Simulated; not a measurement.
## HfO2, the end x = 0 of the tetragonal HfO2-TiO2 line (96 atoms): geometry optimisation

How does HfO2, the end x = 0 of the tetragonal HfO2-TiO2 line (96 atoms) relax, and what do bonds, charges and levels look like afterwards?

Program: an electronic-structure code. Level of theory: Kohn-Sham DFT, PBE, PAW (set soft_2), plane waves. Results are calculated unless marked as measured.

## (1) The starting structure

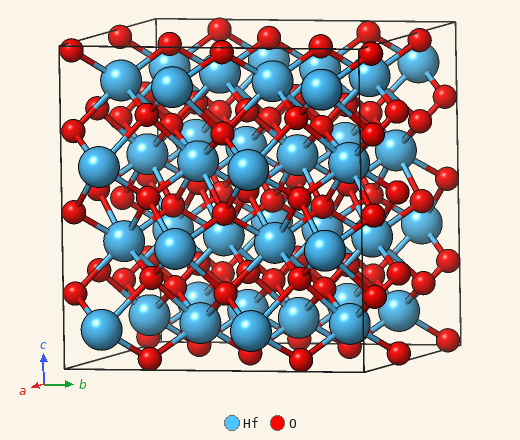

Start, viewed from a free direction; hafnium blue, oxygen red. Some periodic images of atoms are drawn too.

The cell holds 96 atoms: 32 Hf and 64 O. Its edges and angles: a = 10.154 Å, b = 10.154 Å, c = 10.460 Å, α = 90.0°, β = 90.0°, γ = 90.0°. It derives from HfO2 (tetragonal HfO2-TiO2), repeated 2×2×2. Tetragonal HfO2-TiO2: 96 atoms, 0 of 32 Hf sites given to Ti at random, cell and internal coordinates interpolated linearly between the end members (Vegard's rule); not relaxed, displaced by a Gaussian of 0.02 Å. Lattice constants are starting values near those of PBE.

Limits known from the start: The host structure and its lattice constant were typed by rule, without a check against the phase diagram. Spin–orbit coupling is left out, which matters for the levels of the heavy elements.

## (2) Single point at the start

The forces at the start show how far the geometry lies from a minimum of this functional.

input.yaml

```yaml
crystal:
  lattice:
    - [10.15405, 0.0, 0.0]
    - [0.0, 10.15405, 0.0]
    - [0.0, 0.0, 10.46]
  atoms:
    - { symbol: Hf, position: [0.2532, 0.3738, 0.12399] }
    - { symbol: Hf, position: [0.24789, 0.1267, 0.3706] }
    - { symbol: O, position: [0.12844, 0.9985, 0.02561] }
    - { symbol: O, position: [0.12451, 0.00288, 0.27106] }
    - { symbol: O, position: [0.37436, 0.99924, 0.47717] }
    - { symbol: O, position: [0.37283, 0.99966, 0.22332] }
    - { symbol: Hf, position: [8.0e-05, 0.12615, 0.1229] }
    - { symbol: Hf, position: [0.00225, 0.37678, 0.37596] }
    - { symbol: O, position: [0.37677, 0.24865, 0.02477] }
    - { symbol: O, position: [0.37316, 0.24947, 0.27601] }
    - { symbol: O, position: [0.12364, 0.24922, 0.47369] }
    - { symbol: O, position: [0.12334, 0.24868, 0.22498] }
    - { symbol: Hf, position: [0.2478, 0.37546, 0.62817] }
    - { symbol: Hf, position: [0.25146, 0.12462, 0.8733] }
    - { symbol: O, position: [0.12353, 0.00333, 0.5251] }
    - { symbol: O, position: [0.12375, 0.00038, 0.77902] }
    - { symbol: O, position: [0.37524, 0.00122, 0.97557] }
    - { symbol: O, position: [0.37431, 0.99775, 0.72433] }
    - { symbol: Hf, position: [0.99959, 0.12616, 0.6266] }
    - { symbol: Hf, position: [0.00183, 0.37556, 0.87669] }
    - { symbol: O, position: [0.37351, 0.25247, 0.52598] }
    - { symbol: O, position: [0.37441, 0.25096, 0.77486] }
    - { symbol: O, position: [0.12723, 0.25299, 0.97918] }
    - { symbol: O, position: [0.12225, 0.24716, 0.72404] }
    - { symbol: Hf, position: [0.25032, 0.87673, 0.1256] }
    - { symbol: Hf, position: [0.24602, 0.6244, 0.37658] }
    - { symbol: O, position: [0.12545, 0.5015, 0.02457] }
    - { symbol: O, position: [0.1246, 0.50037, 0.27578] }
    - { symbol: O, position: [0.37539, 0.50023, 0.47372] }
    - { symbol: O, position: [0.37574, 0.50024, 0.22716] }
    - { symbol: Hf, position: [0.00236, 0.62536, 0.12428] }
    - { symbol: Hf, position: [0.99874, 0.87583, 0.37515] }
    - { symbol: O, position: [0.37432, 0.75009, 0.02381] }
    - { symbol: O, position: [0.37637, 0.74912, 0.27734] }
    - { symbol: O, position: [0.12579, 0.75117, 0.47291] }
    - { symbol: O, position: [0.12533, 0.75146, 0.22318] }
    - { symbol: Hf, position: [0.24948, 0.87506, 0.62237] }
    - { symbol: Hf, position: [0.25062, 0.62667, 0.87336] }
    - { symbol: O, position: [0.12569, 0.49742, 0.52493] }
    - { symbol: O, position: [0.12182, 0.50221, 0.77578] }
    - { symbol: O, position: [0.37495, 0.49847, 0.97744] }
    - { symbol: O, position: [0.37887, 0.49634, 0.72736] }
    - { symbol: Hf, position: [0.00321, 0.62567, 0.62271] }
    - { symbol: Hf, position: [0.0017, 0.87464, 0.87385] }
    - { symbol: O, position: [0.37258, 0.75108, 0.52652] }
    - { symbol: O, position: [0.37377, 0.75103, 0.77281] }
    - { symbol: O, position: [0.12658, 0.75009, 0.97464] }
    - { symbol: O, position: [0.1248, 0.75171, 0.72643] }
    - { symbol: Hf, position: [0.75104, 0.37527, 0.12515] }
    - { symbol: Hf, position: [0.75122, 0.12546, 0.37631] }
    - { symbol: O, position: [0.62439, 0.9952, 0.02699] }
    - { symbol: O, position: [0.62931, 0.00087, 0.27481] }
    - { symbol: O, position: [0.87473, 0.99977, 0.47503] }
    - { symbol: O, position: [0.87279, 0.99898, 0.22309] }
    - { symbol: Hf, position: [0.50049, 0.12442, 0.12595] }
    - { symbol: Hf, position: [0.49966, 0.37694, 0.37541] }
    - { symbol: O, position: [0.87931, 0.24626, 0.02376] }
    - { symbol: O, position: [0.87678, 0.25498, 0.27452] }
    - { symbol: O, position: [0.62509, 0.24955, 0.47755] }
    - { symbol: O, position: [0.62443, 0.25134, 0.22439] }
    - { symbol: Hf, position: [0.74749, 0.37562, 0.62596] }
    - { symbol: Hf, position: [0.75255, 0.12478, 0.87382] }
    - { symbol: O, position: [0.62611, 0.00047, 0.52554] }
    - { symbol: O, position: [0.62486, 0.00229, 0.77571] }
    - { symbol: O, position: [0.87875, 0.00219, 0.97626] }
    - { symbol: O, position: [0.87179, 0.00119, 0.7258] }
    - { symbol: Hf, position: [0.5016, 0.12706, 0.62423] }
    - { symbol: Hf, position: [0.50162, 0.37389, 0.87874] }
    - { symbol: O, position: [0.87238, 0.24653, 0.52184] }
    - { symbol: O, position: [0.87325, 0.2478, 0.77874] }
    - { symbol: O, position: [0.62436, 0.24736, 0.97713] }
    - { symbol: O, position: [0.62384, 0.24756, 0.72667] }
    - { symbol: Hf, position: [0.75123, 0.87414, 0.12769] }
    - { symbol: Hf, position: [0.75025, 0.62818, 0.37596] }
    - { symbol: O, position: [0.62807, 0.50022, 0.02267] }
    - { symbol: O, position: [0.62982, 0.49893, 0.27462] }
    - { symbol: O, position: [0.87362, 0.4996, 0.47546] }
    - { symbol: O, position: [0.8754, 0.5013, 0.22843] }
    [... 12 atom lines left out ...]
    - { symbol: Hf, position: [0.50165, 0.62804, 0.62645] }
    - { symbol: Hf, position: [0.50174, 0.87327, 0.87334] }
    - { symbol: O, position: [0.87216, 0.75243, 0.52451] }
    - { symbol: O, position: [0.87776, 0.74846, 0.77416] }
    - { symbol: O, position: [0.62519, 0.75181, 0.97512] }
    - { symbol: O, position: [0.62542, 0.75003, 0.72534] }
kpoints:
  mp_grid: { grid: [2, 2, 2] }
hamiltonian:
  xc: pbe
scf:
  occupations: { method: fermi_dirac, width: 0.025 }
output:
  forces: true
```

The run is started by

```console
$ dft run input.yaml --threads 11 --pin off --max-ram 102400MiB --backend cuda --events-out ev --progress --plain --runs-dir out
```

Numbers of over 12 decimals in the logs are rounded to 6 here.

What it wrote:

```text
Engine: dft, x86_64-unknown-linux-gnu
Pseudopotentials: kind: paw
Pseudopotential: Hf, paw, valence charge 26, recommended cutoff 420 eV (normal), Hf.paw
Pseudopotential: O, paw, valence charge 6, recommended cutoff 420 eV (normal), O.paw
[... 5 lines on functional and potentials left out ...]
device memory: the entry about to start is reckoned to put 33.3 GiB on a device that reports 78.6 GiB free
GPU FFT provider: cuFFT
GPU libraries: cuBLAS 13.8.2, cuFFT 12.4.0, cuSOLVER 12.3.4
Crystal: 96 atoms, lattice volume = 1078.475 Å³
Basis set: ecut = 420 eV, 21015 PW (Γ), exchange–correlation on 144×144×144 points (8 copies of the dense FFT grid, shifted against one another)
Bands: 704, of which v1, the nominal top of the filled ones, is band 608 counted from 1 (607 counted from 0)
Symmetry: 1 space group operations
Space group: P1 (ITA 1), of the structure as read, at distance tolerance 1.0e-4 Å
k-points: 8
[... 5 lines on functional and potentials left out ...]
Initial density: superposition of atomic densities (neutral atoms: chi_scale 0, normalization atom), corrected by the library's trained network
Initial wavefunctions: pseudopotential atomic-orbital guess
GPU buffer pool allocated for 373248 grid points (all kernels)
GPU transforms: local potential and band sums: pruned to the plane-wave sphere, on 72×72×72
Functional: x = pbe(κ = 0.804, μ = 0.219515), c = pbe(β = 0.066725)
SCF iter   1: F=—  HF=-539567.630090 eV  |F-HF|=—  |Δ(HF+E_count)|=         —  Δρ=3.22e-3  dr2=3.28e-2  ethr=1.77e-3  ⟨swp⟩=5.0  Hψ=17262  notcnv=0  defer=182
preconditioner: auto → Resta (q_TF=auto, 2.783 Å⁻¹)  ε∞=5.8  [insulator: Δε(μ)=4.494 eV  Ē_g=17.596 eV  σ=0.025 eV  W_gap=1.00  n_scr=404 (ndim 8)  ℏωp=38.4 eV  f_vac=0.061  D(μ)=0.00/eV (n_scr^D=0)  ε∞_Penn≈5.8]
SCF iter   2: F=—  HF=-539567.642682 eV  |F-HF|=—  |Δ(HF+E_count)|=   1.26e-2  Δρ=1.71e-3  dr2=1.07e-2  ethr=2.69e-6  ⟨swp⟩=2.0  Hψ=11080  notcnv=0  defer=246
SCF iter   3: F=—  HF=-539567.656351 eV  |F-HF|=—  |Δ(HF+E_count)|=   1.37e-2  Δρ=4.63e-4  dr2=2.01e-3  ethr=8.77e-7  ⟨swp⟩=2.0  Hψ=8798  notcnv=0  defer=246
SCF iter   4: F=—  HF=-539567.649264 eV  |F-HF|=—  |Δ(HF+E_count)|=   7.09e-3  Δρ=1.54e-4  dr2=2.53e-4  ethr=1.65e-7  ⟨swp⟩=2.0  Hψ=9772  notcnv=0  defer=246
SCF iter   5: F=—  HF=-539567.649455 eV  |F-HF|=—  |Δ(HF+E_count)|=   1.91e-4  Δρ=7.86e-5  dr2=7.06e-5  ethr=2.08e-8  ⟨swp⟩=2.0  Hψ=9799  notcnv=0  defer=246
SCF iter   6: F=—  HF=-539567.657046 eV  |F-HF|=—  |Δ(HF+E_count)|=   7.59e-3  Δρ=3.21e-5  dr2=1.22e-5  ethr=5.81e-9  ⟨swp⟩=2.0  Hψ=9798  notcnv=0  defer=246
SCF iter   7: F=—  HF=-539567.657055 eV  |F-HF|=—  |Δ(HF+E_count)|=   8.49e-6  Δρ=1.48e-5  dr2=1.78e-6  ethr=9.99e-10  ⟨swp⟩=2.0  Hψ=8798  notcnv=0  defer=246
SCF iter   8: F=—  HF=-539567.657058 eV  |F-HF|=—  |Δ(HF+E_count)|=   2.79e-6  Δρ=6.66e-6  dr2=3.28e-7  ethr=1.46e-10  ⟨swp⟩=2.0  Hψ=9783  notcnv=0  defer=246
SCF iter   9: F=-539567.657058 eV  HF=-539567.657058 eV  |F-HF|=8.27e-9  |Δ(HF+E_count)|=   2.60e-8  Δρ=1.42e-6  dr2=1.63e-8  ethr=8.22e-12  ⟨swp⟩=5.0  Hψ=20991  notcnv=0
SCF 1 converged in 9 iterations: F = -539567.657058 eV  dr2 = 1.63e-8
  greatest PAW one-centre occupation: 0.999 electrons in one spin orbital (limit 2), on the Hf atom at site 73 (counted from 0), in its partial waves of l = 0
SCF converged after 9 iterations
Free energy (F): -539567.657058 eV
Harris-Foulkes:  -539567.657058 eV  (|F-HF|=8.27e-9)
Internal energy: -539567.657058 eV  (E = F + TS)
E sigma→0 (E₀):  -539567.657058 eV
Fermi energy:    17.028416 eV
--- Per-component energies (eV) ---
  E_band       = 844.049047
  E_kinetic    = 24692.863785
  E_local      = -187914.322519  (includes V_loc(G=0)·N_el)
  E_nonlocal   = -36707.902653
  E_hartree    = 85992.063524
  E_xc         = -14327.649981
  E_vxc        = -14552.352593  (∫ρ·V_xc dr)
  E_paw        = -231776.393493  (= ΣΔE_a)
  E_vpaw       = 43341.476232  (= ΣTr[D̂ρ^β])
  E_aug_tail   = 0.160565  (compensation charges beyond the density's cutoff)
  E_ewald      = -179526.476286
  E_smearing   = -0.000000  (= −TS)
  E_closure    = -0.000000  (closes the sum)
  Σ components = -539567.657058   (vs F -539567.657058, Δ=0.00e0)
--- Forces (eV/Å), atoms counted from 1 ---
  atom   1  Hf    -0.46265008    -0.05094906     0.13709408
  atom   2  Hf    -0.01476458    -0.30613365     0.68831153
  atom   3  O     -0.38331022     0.43872348    -0.06830760
  atom   4  O     -0.29824244    -0.54863104     0.63347003
  atom   5  O     -0.01149247     0.09320509    -0.65734283
  atom   6  O      0.48616425     0.21353660     0.38864811
  atom   7  Hf     0.21221956    -0.66919353     0.27607188
  atom   8  Hf    -0.77220013    -0.23702491    -0.20134496
  atom   9  O     -0.08685272     0.24430091     0.16413336
  atom  10  O      0.32723400     0.32731632    -0.20063758
  atom  11  O      0.09426023     0.09863571     0.15220485
  atom  12  O      0.60416404     0.52265920    -0.06206353
  atom  13  Hf     0.85469929    -0.37302102    -0.20836918
  atom  14  Hf     0.07275503    -0.20925264     0.51711658
[...]
atom  95  O     -0.11310248    -0.36161616    -0.14985607
  atom  96  O     -0.06360389     0.24084576     0.29340994
  max |Σ_I F_I| component: 3.01e-5 eV/Å
```

The job ended after 3.4 s (1 × NVIDIA H100 80GB HBM3 with 11 threads of AMD EPYC 7R13 (Zen 3), shared host; peak memory 1.4 GiB; 12 s of CPU time).

That memory is the host's; the program planned up to 33.3 GiB on the GPU.

Numbers from this run:

| Item | Value |
| --- | --- |
| free energy | -539567.6571 eV |
| free energy per atom | -5620.4964 eV/atom |
| SCF cycles | 9 |
| r.m.s. force component | 0.3707 eV/Å |
| longest force | 1.374 eV/Å |
| Fermi energy | 17.03 eV |

The r.m.s. force component of 0.37 eV/Å sets the starting point.

Length of the force by element:

```
element  coordination  atoms  mean length of the force (eV/Å)  spread   least  most
     Hf           all     32                            0.726   0.250   0.290  1.37
      O           all     64                            0.514   0.244  0.0788  1.32
```

(Continued in part 2 of 4.)

[Logs are printed without paths, hosts, clocks, repeated set-up lines and the standing remarks that a program may print on its own settings, such as how far it seeks lower states.]

[Hosts, paths, dates, database ids (printed as entryN), source tags and the programs' standing remarks are cut or masked in the printed files.]
